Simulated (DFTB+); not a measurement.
Geometry relaxation of CH5Cl3GaN (part 2 of 4)

CH5Cl3GaN (Ga(NH2Me)Cl3); GFN1-xTB, R-SCC, dispersion built in (DFTB+ 25.1). The geometry comes from this level: GFN2-xTB.

Geometry of the input (Å):
```
Ga -0.2398  -0.3916  -1.6881
N  -0.2445  -0.4130  0.5789
C  0.4323  0.7153  1.2267
H  0.1860  -1.2922  0.8675
H  -1.2219  -0.4490  0.8704
H  0.3879  0.6464  2.3166
H  1.4742  0.7329  0.9072
H  -0.0391  1.6430  0.9029
Cl 1.8378  -0.4048  -2.0164
Cl -1.2808  1.4097  -2.0019
Cl -1.2921  -2.1968  -1.9638
```

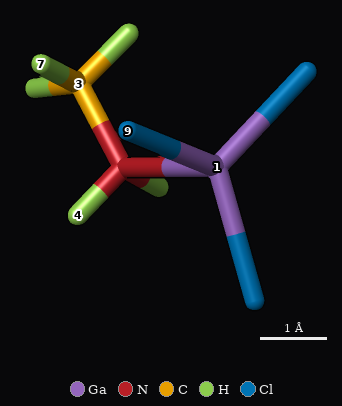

Fig. 1: The input geometry (stick view, seen at a tilt; atoms are numbered from 1 in the order of the input). Sticks mark near contacts.

Output, continued:
```
 iSCC Total electronic   Diff electronic      SCC error
    1   -0.22425092E+02    0.00000000E+00    0.18768533E-02
    2   -0.22425093E+02    0.12251606E-03    0.11179871E-02
    3   -0.22425093E+02   -0.21241805E-06    0.32742455E-03
    4   -0.22425093E+02   -0.12133664E-06    0.43161192E-04
    5   -0.22425093E+02   -0.35149625E-08    0.14057809E-04
    6   -0.22425093E+02   -0.31926817E-09    0.70688771E-05

Total Energy:                      -22.3110097931 H         -607.1135 eV
Extrapolated to 0K:                -22.3110097931 H         -607.1135 eV
Total Mermin free energy:          -22.3110097931 H         -607.1135 eV
Force related energy:              -22.3110097931 H         -607.1135 eV

total energy  -2.2311010E+01 H       energy change -1.7276715E-04 H
gradient norm  1.8191811E-02 H/a0    max. gradient  1.1563262E-02 H/a0
step length    9.3222320E-03 a0      max. step      5.3446778E-03 a0

--------------------------------------------------------------------------------

***  Geometry step: 15

 iSCC Total electronic   Diff electronic      SCC error
    1   -0.22424901E+02    0.00000000E+00    0.24256182E-02
    2   -0.22424902E+02    0.19155143E-03    0.14540411E-02
    3   -0.22424902E+02   -0.33682636E-06    0.38738642E-03
    4   -0.22424902E+02   -0.19058591E-06    0.51768930E-04
    5   -0.22424902E+02   -0.51216773E-08    0.15943809E-04
    6   -0.22424902E+02   -0.48450133E-09    0.98951407E-05

Total Energy:                      -22.3112003690 H         -607.1187 eV
Extrapolated to 0K:                -22.3112003690 H         -607.1187 eV
Total Mermin free energy:          -22.3112003690 H         -607.1187 eV
Force related energy:              -22.3112003690 H         -607.1187 eV

total energy  -2.2311200E+01 H       energy change -1.9057598E-04 H
gradient norm  1.6713837E-02 H/a0    max. gradient  1.1002924E-02 H/a0
step length    1.1225408E-02 a0      max. step      6.5810070E-03 a0

--------------------------------------------------------------------------------

***  Geometry step: 16

 iSCC Total electronic   Diff electronic      SCC error
    1   -0.22424615E+02    0.00000000E+00    0.31159900E-02
    2   -0.22424616E+02    0.28627715E-03    0.18791670E-02
    3   -0.22424616E+02   -0.52874979E-06    0.44996485E-03
    4   -0.22424616E+02   -0.29627283E-06    0.61200226E-04
    5   -0.22424616E+02   -0.73258235E-08    0.17331590E-04
    6   -0.22424616E+02   -0.72364159E-09    0.13025837E-04
    7   -0.22424616E+02   -0.36081360E-10    0.13392365E-05

Total Energy:                      -22.3114047818 H         -607.1242 eV
Extrapolated to 0K:                -22.3114047818 H         -607.1242 eV
Total Mermin free energy:          -22.3114047818 H         -607.1242 eV
Force related energy:              -22.3114047818 H         -607.1242 eV

total energy  -2.2311405E+01 H       energy change -2.0441273E-04 H
gradient norm  1.5101256E-02 H/a0    max. gradient  1.0316407E-02 H/a0
step length    1.3400352E-02 a0      max. step      8.0606049E-03 a0

--------------------------------------------------------------------------------

***  Geometry step: 17

 iSCC Total electronic   Diff electronic      SCC error
    1   -0.22424208E+02    0.00000000E+00    0.39579194E-02
    2   -0.22424209E+02    0.40826297E-03    0.23979692E-02
    3   -0.22424209E+02   -0.81981323E-06    0.50815187E-03
    4   -0.22424209E+02   -0.45527365E-06    0.71922099E-04
    5   -0.22424209E+02   -0.10404179E-07    0.19541778E-04
    6   -0.22424209E+02   -0.10548007E-08    0.16250693E-04
    7   -0.22424209E+02   -0.53148597E-10    0.16063280E-05

Total Energy:                      -22.3116164952 H         -607.1300 eV
Extrapolated to 0K:                -22.3116164952 H         -607.1300 eV
Total Mermin free energy:          -22.3116164952 H         -607.1300 eV
Force related energy:              -22.3116164952 H         -607.1300 eV

total energy  -2.2311616E+01 H       energy change -2.1171340E-04 H
gradient norm  1.3338649E-02 H/a0    max. gradient  9.4793774E-03 H/a0
step length    1.5846668E-02 a0      max. step      9.8152658E-03 a0

--------------------------------------------------------------------------------

***  Geometry step: 18

 iSCC Total electronic   Diff electronic      SCC error
    1   -0.22423658E+02    0.00000000E+00    0.49368979E-02
    2   -0.22423659E+02    0.55142296E-03    0.30028046E-02
    3   -0.22423660E+02   -0.12337211E-05    0.55931653E-03
    4   -0.22423660E+02   -0.67899713E-06    0.81700405E-04
    5   -0.22423660E+02   -0.14249846E-07    0.24646490E-04
    6   -0.22423660E+02   -0.14880968E-08    0.19200832E-04
    7   -0.22423660E+02   -0.80650153E-10    0.18858636E-05

Total Energy:                      -22.3118256379 H         -607.1357 eV
Extrapolated to 0K:                -22.3118256379 H         -607.1357 eV
Total Mermin free energy:          -22.3118256379 H         -607.1357 eV
Force related energy:              -22.3118256379 H         -607.1357 eV

total energy  -2.2311826E+01 H       energy change -2.0914274E-04 H
gradient norm  1.1432298E-02 H/a0    max. gradient  8.4682024E-03 H/a0
step length    1.8541792E-02 a0      max. step      1.1872946E-02 a0

--------------------------------------------------------------------------------

***  Geometry step: 19

 iSCC Total electronic   Diff electronic      SCC error
    1   -0.22422966E+02    0.00000000E+00    0.59804690E-02
    2   -0.22422968E+02    0.69343906E-03    0.36444454E-02
    3   -0.22422969E+02   -0.17797845E-05    0.65765073E-03
    4   -0.22422969E+02   -0.97183780E-06    0.90045481E-04
    5   -0.22422969E+02   -0.18895680E-07    0.30343622E-04
    6   -0.22422969E+02   -0.19891644E-08    0.21722966E-04
    7   -0.22422969E+02   -0.12323298E-09    0.21662415E-05

Total Energy:                      -22.3120184379 H         -607.1409 eV
Extrapolated to 0K:                -22.3120184379 H         -607.1409 eV
Total Mermin free energy:          -22.3120184379 H         -607.1409 eV
Force related energy:              -22.3120184379 H         -607.1409 eV

total energy  -2.2312018E+01 H       energy change -1.9280002E-04 H
gradient norm  9.5276494E-03 H/a0    max. gradient  7.2608764E-03 H/a0
step length    2.1421819E-02 a0      max. step      1.4250991E-02 a0

--------------------------------------------------------------------------------

***  Geometry step: 20

 iSCC Total electronic   Diff electronic      SCC error
    1   -0.22422187E+02    0.00000000E+00    0.69072643E-02
    2   -0.22422190E+02    0.78184733E-03    0.42036645E-02
    3   -0.22422191E+02   -0.23954714E-05    0.74184059E-03
    4   -0.22422191E+02   -0.13004448E-05    0.95401457E-04
    5   -0.22422191E+02   -0.23964915E-07    0.35995356E-04
    6   -0.22422191E+02   -0.24359537E-08    0.23530866E-04
    7   -0.22422191E+02   -0.17373125E-09    0.24038933E-05

Total Energy:                      -22.3121784166 H         -607.1453 eV
Extrapolated to 0K:                -22.3121784166 H         -607.1453 eV
Total Mermin free energy:          -22.3121784166 H         -607.1453 eV
Force related energy:              -22.3121784166 H         -607.1453 eV

total energy  -2.2312178E+01 H       energy change -1.5997866E-04 H
gradient norm  8.1465315E-03 H/a0    max. gradient  5.8455482E-03 H/a0
step length    2.4333086E-02 a0      max. step      1.6923403E-02 a0

--------------------------------------------------------------------------------

***  Geometry step: 21

 iSCC Total electronic   Diff electronic      SCC error
    1   -0.22421465E+02    0.00000000E+00    0.73647446E-02
    2   -0.22421468E+02    0.72598185E-03    0.44521363E-02
    3   -0.22421469E+02   -0.28668083E-05    0.75040291E-03
    4   -0.22421470E+02   -0.15530321E-05    0.99661824E-04
    5   -0.22421470E+02   -0.28581265E-07    0.40168163E-04
    6   -0.22421470E+02   -0.25691698E-08    0.23837739E-04
    7   -0.22421470E+02   -0.18844659E-09    0.25105015E-05

Total Energy:                      -22.3122924162 H         -607.1484 eV
Extrapolated to 0K:                -22.3122924162 H         -607.1484 eV
Total Mermin free energy:          -22.3122924162 H         -607.1484 eV
Force related energy:              -22.3122924162 H         -607.1484 eV

total energy  -2.2312292E+01 H       energy change -1.1399965E-04 H
gradient norm  8.0590374E-03 H/a0    max. gradient  4.2397971E-03 H/a0
step length    2.6934200E-02 a0      max. step      1.9687055E-02 a0

--------------------------------------------------------------------------------

***  Geometry step: 22

 iSCC Total electronic   Diff electronic      SCC error
    1   -0.22421009E+02    0.00000000E+00    0.69971701E-02
    2   -0.22421012E+02    0.46081509E-03    0.41660970E-02
    3   -0.22421013E+02   -0.28997394E-05    0.63884126E-03
    4   -0.22421013E+02   -0.15759315E-05    0.91949359E-04
    5   -0.22421013E+02   -0.31884330E-07    0.40261829E-04
    6   -0.22421013E+02   -0.21429614E-08    0.23816087E-04
    7   -0.22421013E+02   -0.12022028E-09    0.23722189E-05

Total Energy:                      -22.3123606605 H         -607.1502 eV
Extrapolated to 0K:                -22.3123606605 H         -607.1502 eV
Total Mermin free energy:          -22.3123606605 H         -607.1502 eV
Force related energy:              -22.3123606605 H         -607.1502 eV

total energy  -2.2312361E+01 H       energy change -6.8244246E-05 H
gradient norm  9.0709890E-03 H/a0    max. gradient  4.0208561E-03 H/a0
step length    2.8791480E-02 a0      max. step      2.2028981E-02 a0

--------------------------------------------------------------------------------

***  Geometry step: 23

 iSCC Total electronic   Diff electronic      SCC error
    1   -0.22420977E+02    0.00000000E+00    0.58548012E-02
    2   -0.22420980E+02    0.35929216E-04    0.33884484E-02
    3   -0.22420981E+02   -0.24718192E-05    0.43965739E-03
    4   -0.22420981E+02   -0.13558197E-05    0.83441507E-04
    5   -0.22420981E+02   -0.33515111E-07    0.32067890E-04
    6   -0.22420981E+02   -0.13547776E-08    0.21150888E-04
    7   -0.22420981E+02   -0.36187942E-10    0.19514327E-05

Total Energy:                      -22.3123988445 H         -607.1513 eV
Extrapolated to 0K:                -22.3123988445 H         -607.1513 eV
Total Mermin free energy:          -22.3123988445 H         -607.1513 eV
Force related energy:              -22.3123988445 H         -607.1513 eV

total energy  -2.2312399E+01 H       energy change -3.8184018E-05 H
gradient norm  1.0134014E-02 H/a0    max. gradient  4.9237890E-03 H/a0
step length    2.9933846E-02 a0      max. step      2.3555600E-02 a0

--------------------------------------------------------------------------------

***  Geometry step: 24

 iSCC Total electronic   Diff electronic      SCC error
    1   -0.22421420E+02    0.00000000E+00    0.42604219E-02
    2   -0.22421422E+02   -0.43859197E-03    0.23371337E-02
    3   -0.22421423E+02   -0.18025961E-05    0.41874385E-03
    4   -0.22421423E+02   -0.10054267E-05    0.68449009E-04
    5   -0.22421423E+02   -0.31269114E-07    0.12373792E-04
    6   -0.22421423E+02   -0.81202245E-09    0.62025719E-05

Total Energy:                      -22.3124279140 H         -607.1521 eV
Extrapolated to 0K:                -22.3124279140 H         -607.1521 eV
Total Mermin free energy:          -22.3124279140 H         -607.1521 eV
Force related energy:              -22.3124279140 H         -607.1521 eV

total energy  -2.2312428E+01 H       energy change -2.9069548E-05 H
gradient norm  1.0717075E-02 H/a0    max. gradient  5.4416410E-03 H/a0
step length    3.0762982E-02 a0      max. step      2.4163707E-02 a0

--------------------------------------------------------------------------------

***  Geometry step: 25

 iSCC Total electronic   Diff electronic      SCC error
    1   -0.22421477E+02    0.00000000E+00    0.19909339E-03
    2   -0.22421477E+02   -0.54139685E-04    0.12554762E-03
    3   -0.22421477E+02   -0.14651569E-08    0.31395416E-04
    4   -0.22421477E+02   -0.74412299E-09    0.20139546E-05

Total Energy:                      -22.3124367289 H         -607.1523 eV
Extrapolated to 0K:                -22.3124367289 H         -607.1523 eV
Total Mermin free energy:          -22.3124367289 H         -607.1523 eV
Force related energy:              -22.3124367289 H         -607.1523 eV

total energy  -2.2312437E+01 H       energy change -8.8148516E-06 H
gradient norm  1.0569394E-02 H/a0    max. gradient  5.3810981E-03 H/a0
step length    8.2823381E-04 a0      max. step      4.2053928E-04 a0

--------------------------------------------------------------------------------

***  Geometry step: 26

 iSCC Total electronic   Diff electronic      SCC error
    1   -0.22421583E+02    0.00000000E+00    0.39903374E-03
    2   -0.22421583E+02   -0.10619638E-03    0.25476642E-03
    3   -0.22421583E+02   -0.51862052E-08    0.63044437E-04
    4   -0.22421583E+02   -0.25710811E-08    0.39400315E-05

Total Energy:                      -22.3124538763 H         -607.1528 eV
Extrapolated to 0K:                -22.3124538763 H         -607.1528 eV
Total Mermin free energy:          -22.3124538763 H         -607.1528 eV
Force related energy:              -22.3124538763 H         -607.1528 eV

total energy  -2.2312454E+01 H       energy change -1.7147429E-05 H
gradient norm  1.0280729E-02 H/a0    max. gradient  5.2608801E-03 H/a0
step length    1.6450348E-03 a0      max. step      8.3651286E-04 a0

--------------------------------------------------------------------------------

***  Geometry step: 27

 iSCC Total electronic   Diff electronic      SCC error
    1   -0.22421737E+02    0.00000000E+00    0.57969494E-03
    2   -0.22421737E+02   -0.15397321E-03    0.36982092E-03
    3   -0.22421737E+02   -0.11019043E-07    0.93851426E-04
    4   -0.22421737E+02   -0.54597642E-08    0.56931002E-05

Total Energy:                      -22.3124784319 H         -607.1534 eV
Extrapolated to 0K:                -22.3124784319 H         -607.1534 eV
Total Mermin free energy:          -22.3124784319 H         -607.1534 eV
Force related energy:              -22.3124784319 H         -607.1534 eV

total energy  -2.2312478E+01 H       energy change -2.4555609E-05 H
gradient norm  9.8621374E-03 H/a0    max. gradient  5.0818055E-03 H/a0
step length    2.4393734E-03 a0      max. step      1.2436115E-03 a0

--------------------------------------------------------------------------------

***  Geometry step: 28

 iSCC Total electronic   Diff electronic      SCC error
    1   -0.22421932E+02    0.00000000E+00    0.73737032E-03
    2   -0.22421932E+02   -0.19535738E-03    0.46993510E-03
    3   -0.22421932E+02   -0.18006656E-07    0.12381558E-03
    4   -0.22421932E+02   -0.89165191E-08    0.71958620E-05

Total Energy:                      -22.3125091035 H         -607.1543 eV
Extrapolated to 0K:                -22.3125091035 H         -607.1543 eV
Total Mermin free energy:          -22.3125091035 H         -607.1543 eV
Force related energy:              -22.3125091035 H         -607.1543 eV

total energy  -2.2312509E+01 H       energy change -3.0671540E-05 H
gradient norm  9.3292353E-03 H/a0    max. gradient  4.8453490E-03 H/a0
step length    3.2008420E-03 a0      max. step      1.6376780E-03 a0

--------------------------------------------------------------------------------

***  Geometry step: 29

 iSCC Total electronic   Diff electronic      SCC error
    1   -0.22422161E+02    0.00000000E+00    0.86457637E-03
    2   -0.22422161E+02   -0.22845422E-03    0.55015605E-03
    3   -0.22422161E+02   -0.25153714E-07    0.15253078E-03
    4   -0.22422161E+02   -0.12450108E-07    0.83444543E-05

Total Energy:                      -22.3125443302 H         -607.1552 eV
Extrapolated to 0K:                -22.3125443302 H         -607.1552 eV
Total Mermin free energy:          -22.3125443302 H         -607.1552 eV
Force related energy:              -22.3125443302 H         -607.1552 eV

total energy  -2.2312544E+01 H       energy change -3.5226734E-05 H
gradient norm  8.6997662E-03 H/a0    max. gradient  4.5535121E-03 H/a0
step length    3.9199061E-03 a0      max. step      2.0146100E-03 a0

--------------------------------------------------------------------------------

***  Geometry step: 30

 iSCC Total electronic   Diff electronic      SCC error
    1   -0.22422413E+02    0.00000000E+00    0.95481712E-03
    2   -0.22422413E+02   -0.25174878E-03    0.60626797E-03
    3   -0.22422413E+02   -0.31379095E-07    0.17945181E-03
    4   -0.22422413E+02   -0.15519312E-07    0.90580132E-05

Total Energy:                      -22.3125823923 H         -607.1563 eV
Extrapolated to 0K:                -22.3125823923 H         -607.1563 eV
Total Mermin free energy:          -22.3125823923 H         -607.1563 eV
Force related energy:              -22.3125823923 H         -607.1563 eV

total energy  -2.2312582E+01 H       energy change -3.8062083E-05 H
gradient norm  7.9911559E-03 H/a0    max. gradient  4.2089146E-03 H/a0
step length    4.5880160E-03 a0      max. step      2.3702225E-03 a0

--------------------------------------------------------------------------------

***  Geometry step: 31

 iSCC Total electronic   Diff electronic      SCC error
    1   -0.22422706E+02    0.00000000E+00    0.11123073E-02
    2   -0.22422706E+02   -0.29303265E-03    0.70401553E-03
    3   -0.22422706E+02   -0.44078519E-07    0.22672999E-03
    4   -0.22422706E+02   -0.21788473E-07    0.10265485E-04
    5   -0.22422706E+02   -0.13400019E-08    0.42609791E-05

Total Energy:                      -22.3126256712 H         -607.1574 eV
Extrapolated to 0K:                -22.3126256712 H         -607.1574 eV
Total Mermin free energy:          -22.3126256712 H         -607.1574 eV
Force related energy:              -22.3126256712 H         -607.1574 eV
```

Cost: the DFTB+ run behind this (11 atoms in its input) took 1.5 s (wall time) on one thread of AMD EPYC 7R43 (Zen 3). The command was `dftb+ > run.log`. The host was shared with other jobs.
